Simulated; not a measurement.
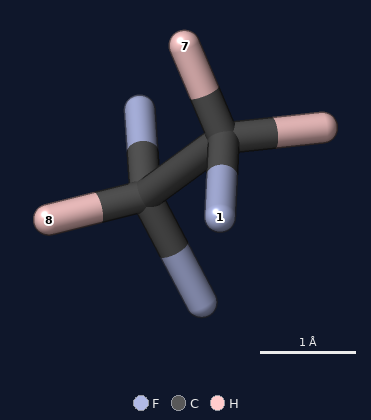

The structure (stick view, seen at an oblique angle; atoms are numbered from 1 in the order of the input). Bond lengths as drawn: C–C 1.51 Å, C–F 1.35 to 1.37 Å and C–H 1.09 Å.

C$_{2}$H$_{3}$F$_{3}$: single-point calculation

The run: single-point calculation of C$_{2}$H$_{3}$F$_{3}$. Method and program: RKS LDA/def2-TZVPP.

The geometry comes from this level: PBE0-D4/def2-TZVPP.

Input:
```yaml
crystal:
  periodic: [false, false, false]
  atoms:
    - { symbol: F, position_ang: [-1.58976074, -1.0973431, -0.09209409] }
    - { symbol: C, position_ang: [-1.02340004, 0.14985137, -0.0182296] }
    - { symbol: C, position_ang: [0.47213651, 0.02696749, -0.17472811] }
    - { symbol: F, position_ang: [0.99641667, 1.27616571, -0.23664958] }
    - { symbol: F, position_ang: [1.00773493, -0.59610691, 0.89827441] }
    - { symbol: H, position_ang: [-1.25208605, 0.59548758, 0.95267145] }
    - { symbol: H, position_ang: [-1.42304322, 0.77345513, -0.82082071] }
    - { symbol: H, position_ang: [0.76458195, -0.52629729, -1.07165377] }
basis:
  gaussian: { orbitals: def2-TZVPP }
hamiltonian:
  xc: lda
```

Run on 4 threads of Arm Neoverse V2, 24 GiB of memory available, shared host.

Run as:
```bash
dft run input.yaml --threads 4 --pin off --max-ram 10240MiB --backend cpu --events-out ev --progress --plain --runs-dir out
```

Log:
```
Engine: dft, aarch64-unknown-linux-gnu
Functional definition: SPW92
  exchange = slater_x
  correlation = pw_c
1005 factors; their error is unknown
mean field evaluation 1: about -10202.1921 eV, gradient 4.7e1 eV
mean field evaluation 2: about -10199.8444 eV, gradient 5.7e1 eV
mean field evaluation 4: about -10206.5215 eV, gradient 2.5e0 eV
mean field evaluation 8: about -10206.5270 eV, gradient 5.7e-2 eV
mean field evaluation 16: about -10206.5009 eV, gradient 4.0e-4 eV
mean field -10206.50087435 eV, -375.0819889177 hartree, gradient 8.6e-5 eV, S^2 0.000000; 0 other end points of the search recorded, 0 dependent functions left out
reference -10206.50090049 eV, -375.0819898781 hartree; 21, 21 occupied and 176, 176 virtual orbitals, 1005 factors
Total energy: -10206.50090049 eV, -375.0819898781 hartree
```

Summary:

| quantity | value |
| --- | --- |
| outcome | converged |
| total energy | −10206.5009 eV |
| SCF solution under orbital rotations | stable |
| wall time | 0.63 s (CPU time 2.1 s) |
| peak memory | 0.19 GiB |
